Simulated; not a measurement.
## Run report: Ga2AsN, single-point calculation

- system: Ga2AsN (P4/mmm, 4 atoms in the cell)
- method: DFT, r2SCAN, plane waves, PAW, no spin polarisation

The structure was built on a prototype by a generator; it need not be a known phase. The geometry comes from this level: r2SCAN. It belongs to a series of runs on one base structure; here: scf.mixing.preconditioner = none. Figures and captions count atoms from 1; the log counts them from 0 in places.

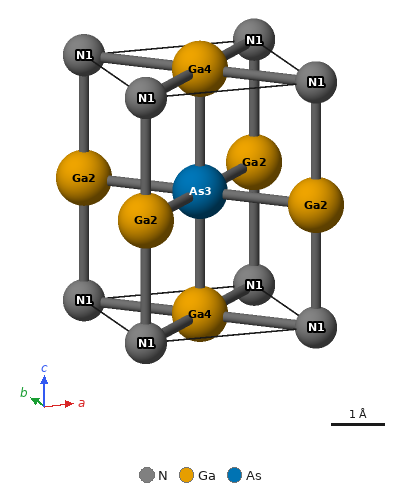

*The structure (ball-and-stick view of the cell of the calculation, seen slightly off an axis; atoms are numbered from 1 in the order of the input). An atom can appear more than once, as a periodic image.*

The input
```yaml
crystal:
  lattice:
    - [3.4638989638, 0.0, 0.0]
    - [0.0, 3.4638989638, 0.0]
    - [0.0, 0.0, 4.8450304397]
  atoms:
    - { symbol: "N", position: [0.0, 0.0, 0.0] }
    - { symbol: Ga, position: [0.0, 0.0, 0.5] }
    - { symbol: As, position: [0.5, 0.5, 0.5] }
    - { symbol: Ga, position: [0.5, 0.5, 0.0] }
kpoints:
  mp_grid: { grid: [6, 6, 4] }
hamiltonian:
  xc: r2scan
scf:
  occupations: { method: fermi_dirac, width: 0.02 }
  n_extra_bands: 5
  mixing: { preconditioner: none }
output:
  forces: true
  stress: true
  eigenvalues: true
```

Hardware: 4 threads of Arm Neoverse N1, 112 GiB of memory available, shared host.

Run as:
```bash
dft run input.yaml --threads 4 --pin off --max-ram 3686MiB --backend cpu --events-out ev --progress --plain --runs-dir out
```

The program's output
```
scf.n_extra_bands = 5 over 23 filled bands (N_el = 46.0): the run solves 28 bands
Engine: dft, aarch64-unknown-linux-gnu
Pseudopotentials: kind: paw
Pseudopotential: N, paw, valence charge 5, recommended cutoff 500 eV (meta_gga), N.paw
Pseudopotential: Ga, paw, valence charge 13, recommended cutoff 500 eV (meta_gga), Ga.paw
Pseudopotential: As, paw, valence charge 15, recommended cutoff 500 eV (meta_gga), As.paw
Functional definition: r2SCAN
  parameter k0 = 0.174
  parameter k1 = 0.065
  parameter a1 = 4.9479
  exchange = r2scan_x(k0 = k0, k1 = k1, a1 = a1)
  correlation = r2scan_c
Crystal: 4 atoms, lattice volume = 58.134 Å³
Basis set: ecut = 500 eV, 1465 PW (Γ), exchange–correlation on 108×108×144 points (64 copies of the dense FFT grid, shifted against one another)
Bands: 28, of which v1, the nominal top of the filled ones, is band 23 counted from 1 (22 counted from 0)
Symmetry: 16 space group operations
Space group: P4/mmm (ITA 123), of the structure as read, at distance tolerance 3.9e-5 Å
k-points: 30 of 144
Non-local potential: N, projectors of the file, l = 0: 2, l = 1: 2, l = 2: 1
Non-local potential: Ga, projectors of the file, l = 0: 2, l = 1: 2, l = 2: 3, l = 3: 1
Non-local potential: As, projectors of the file, l = 0: 2, l = 1: 2, l = 2: 3, l = 3: 1
PAW form: soft (Blöchl's): semilocal exchange-correlation on the pseudo side does not see the compensation charge
PAW frozen core: N, regenerated for the run's functional (the file was generated under x = pbe(κ = 0.804, μ = 0.2195149727645171), c = pbe(β = 0.06672455060314922))
PAW frozen core: Ga, regenerated for the run's functional (the file was generated under x = pbe(κ = 0.804, μ = 0.2195149727645171), c = pbe(β = 0.06672455060314922))
PAW frozen core: As, regenerated for the run's functional (the file was generated under x = pbe(κ = 0.804, μ = 0.2195149727645171), c = pbe(β = 0.06672455060314922))
PAW one-centre angular grid: N, 302 points (default); XC on 160 Gauss nodes
PAW one-centre angular grid: Ga, 590 points (default); XC on 160 Gauss nodes
PAW one-centre angular grid: As, 590 points (default); XC on 160 Gauss nodes
Initial density: superposition of atomic densities (neutral atoms: chi_scale 0, normalization atom), corrected by the library's trained network
Initial wavefunctions: pseudopotential atomic-orbital guess
Functional: x = r2scan, c = r2scan; τ floored in thin density (d = 2e-4 eV/Å³)
SCF iter   1: F=—  HF=-12827.906396 eV  |F-HF|=—  |Δ(HF+E_count)|=         —  Δρ=1.08e-2  dr2=4.12e-2  dr2_τ=2.79e-2  ethr=1.77e-3  ⟨swp⟩=6.0  Hψ=3559  notcnv=0
SCF iter   2: F=—  HF=-12827.967525 eV  |F-HF|=—  |Δ(HF+E_count)|=   6.11e-2  Δρ=5.86e-3  dr2=2.18e-2  dr2_τ=2.20e-3  ethr=8.95e-5  ⟨swp⟩=2.8  Hψ=1784  notcnv=0  defer=22
SCF iter   3: F=—  HF=-12827.966526 eV  |F-HF|=—  |Δ(HF+E_count)|=   9.99e-4  Δρ=4.03e-3  dr2=1.54e-2  dr2_τ=1.20e-3  ethr=4.74e-5  ⟨swp⟩=2.8  Hψ=1230  notcnv=0  defer=22
SCF iter   4: F=—  HF=-12827.964500 eV  |F-HF|=—  |Δ(HF+E_count)|=   2.03e-3  Δρ=1.73e-3  dr2=1.13e-3  dr2_τ=5.74e-5  ethr=3.36e-5  ⟨swp⟩=2.0  Hψ=1021  notcnv=0  defer=22
SCF iter   5: F=—  HF=-12827.964456 eV  |F-HF|=—  |Δ(HF+E_count)|=   4.44e-5  Δρ=5.75e-4  dr2=1.14e-4  dr2_τ=2.08e-6  ethr=2.46e-6  ⟨swp⟩=2.6  Hψ=1432  notcnv=0  defer=22
SCF iter   6: F=—  HF=-12827.964460 eV  |F-HF|=—  |Δ(HF+E_count)|=   3.85e-6  Δρ=9.80e-5  dr2=2.06e-6  dr2_τ=1.31e-7  ethr=2.49e-7  ⟨swp⟩=2.0  Hψ=1019  notcnv=0  defer=22
SCF iter   7: F=—  HF=-12827.964466 eV  |F-HF|=—  |Δ(HF+E_count)|=   6.15e-6  Δρ=3.23e-5  dr2=6.14e-7  dr2_τ=3.66e-8  ethr=4.48e-9  ⟨swp⟩=2.0  Hψ=1518  notcnv=0  defer=22
SCF iter   8: F=-12827.964466 eV  HF=-12827.964466 eV  |F-HF|=5.15e-8  |Δ(HF+E_count)|=   2.38e-8  Δρ=1.32e-5  dr2=9.01e-8  dr2_τ=3.48e-9  ethr=2.17e-10  ⟨swp⟩=5.8  Hψ=3994  notcnv=0
SCF 1 converged in 8 iterations: F = -12827.964466 eV  dr2 = 9.01e-8
  greatest PAW one-centre occupation: 0.999 electrons in one spin orbital (limit 2), on the As atom at site 2 (counted from 0), in its partial waves of l = 2
SCF converged after 8 iterations
Free energy (F): -12827.964466 eV
Harris-Foulkes:  -12827.964466 eV  (|F-HF|=5.15e-8)
Internal energy: -12827.962204 eV  (E = F + TS)
E sigma→0 (E₀):  -12827.963335 eV
Entropy (-TS):   -0.002262 eV (-0.565 meV/atom)
Fermi energy:    10.983577 eV
--- Per-component energies (eV) ---
  E_band       = -259.012500
  E_kinetic    = 460.072810
  E_local      = -5235.699143  (includes V_loc(G=0)·N_el)
  E_nonlocal   = 231.848770
  E_hartree    = 2604.468738
  E_xc         = -257.582502
  E_vxc        = -286.437777  (∫ρ·V_xc dr)
  E_paw        = -5986.053099  (= ΣΔE_a)
  E_vpaw       = -653.079403  (= ΣTr[D̂ρ^β])
  E_aug_tail   = -0.000065  (compensation charges beyond the density's cutoff)
  E_vtau       = 15.343888  (kinetic-family band-sum trace: ∫τ·v_τ [+ j·A + Jᵃ·Aᵃ] dr)
  E_ewald      = -4642.224601
  E_core_change = -2.793112  (= ΣΔE_core)
  E_smearing   = -0.002262  (= −TS)
  E_closure    = 0.000000  (closes the sum)
  Σ components = -12827.964466   (vs F -12827.964466, Δ=0.00e0)
--- Forces (eV/Å), atoms counted from 1 ---
  atom   1  N     -0.00000000     0.00000000     0.00000000
  atom   2  Ga    -0.00000000     0.00000000     0.00000000
  atom   3  As     0.00000000     0.00000000     0.00000000
  atom   4  Ga     0.00000000    -0.00000000     0.00000000
  max |Σ_I F_I| component: 1.42e-29 eV/Å
--- Stress (GPa, compression-positive) ---
       -0.972552       0.000000       0.000000
        0.000000      -0.972552       0.000000
        0.000000       0.000000       2.063038
  P = ⅓ Tr σ = 0.0393 GPa (0.393 kbar)
--- Band table (eV; the first three rows and the last of 30) ---
  k-point 0: bands = ["-25.3340", "-25.3264", "-25.3164", "-25.2950", "-25.2950", "-5.0240", "-4.4962", "-4.4801", "-4.3888", "-4.3602", "-4.3602", "-4.3442", "-4.2750", "-4.2513", "-4.2513", "-4.2112", "-0.7832", "4.7099", "8.1457", "8.1535", "8.1535", "10.6528", "10.7675", "10.7675", "12.4800", "15.7825", "20.4232", "20.8734"]
  k-point 1: bands = ["-25.3340", "-25.3257", "-25.3164", "-25.2949", "-25.2949", "-4.9000", "-4.4946", "-4.4793", "-4.4223", "-4.3498", "-4.3498", "-4.2765", "-4.2665", "-4.2665", "-4.2120", "-4.0745", "-1.6390", "5.0713", "8.4673", "8.4673", "9.0793", "9.7271", "10.3150", "10.3150", "14.3111", "15.9973", "18.1997", "19.6913"]
  k-point 2: bands = ["-25.3340", "-25.3249", "-25.3164", "-25.2949", "-25.2949", "-4.7370", "-4.5475", "-4.4929", "-4.4785", "-4.3332", "-4.3332", "-4.2878", "-4.2878", "-4.2780", "-4.2127", "-3.2406", "-2.9111", "5.3597", "8.5147", "9.1475", "9.1475", "9.5007", "9.5007", "12.0302", "13.7421", "16.2798", "18.1966", "19.1523"]
  k-point 29: bands = ["-25.3399", "-25.3193", "-25.3018", "-25.2971", "-25.2971", "-4.8914", "-4.5622", "-4.4335", "-4.3626", "-4.3626", "-4.3527", "-4.3465", "-4.3159", "-4.3159", "-4.1818", "-1.6579", "0.4696", "5.1668", "5.1668", "5.3044", "5.5871", "7.1097", "7.1097", "12.5917", "16.3228", "16.9248", "17.4657", "17.6033"]
```

Results in brief

```json
{"quantity": "outcome", "value": "converged"}
{"quantity": "space group (tolerance 0.01 Å)", "value": "P4/mmm (123)"}
{"quantity": "electrons treated", "value": "46"}
{"quantity": "free energy", "value": "−12827.9645 eV"}
{"quantity": "Fermi energy", "value": "10.984 eV"}
{"quantity": "band gap", "value": "none (metallic)"}
{"quantity": "pressure", "value": "0.04 GPa"}
{"quantity": "largest force (length of the vector)", "value": "under 0.001 eV/Å"}
{"quantity": "wall time", "value": "4.1 s (CPU time 15 s)"}
{"quantity": "peak memory", "value": "0.51 GiB"}
```

Remarks

Settings chosen away from the usual ones: scf.mixing.preconditioner = none.
